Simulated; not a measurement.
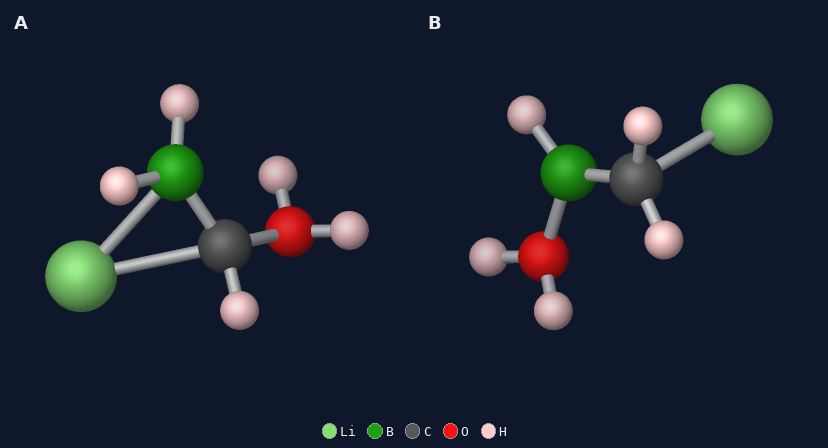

2 stationary structures of one formula. Charge +1, singlet. Geometries: PBE0-D4/def2-TZVP. Electronic energies: r2SCAN-D4/def2-TZVPP, without zero-point energy. No frequency run is at hand to confirm each as a minimum. Each is one conformer, not always the lowest.

> Which structure is the most stable?

B is lowest; A lies 1.968 eV above it.

Give E(B) − E(A) in eV at these levels too: r2SCAN-D4/def2-TZVPP; B3LYP-D4/def2-TZVPP; RHF-CCSD(T) (frozen core)/def2-TZVPP; PBE0-D4/def2-TZVP; PBE-D4/def2-TZVPP; PBE0-D4/def2-TZVPP; ωB97M-V/def2-TZVPP.

| level | E(B) − E(A) (eV) |
| --- | --- |
| r2SCAN-D4/def2-TZVPP | −1.968 |
| B3LYP-D4/def2-TZVPP | −1.962 |
| RHF-CCSD(T) (frozen core)/def2-TZVPP | −2.003 |
| PBE0-D4/def2-TZVP | −1.967 |
| PBE-D4/def2-TZVPP | −1.878 |
| PBE0-D4/def2-TZVPP | −1.961 |
| ωB97M-V/def2-TZVPP | −1.973 |

Timing: 14 timed runs behind this (inputs of 9 atoms) needed 1.4 to 29 s of wall time each (median 2.9 s), on 2 threads of Arm Neoverse V2. The hosts were shared, so the times are rough. The program was a development build.
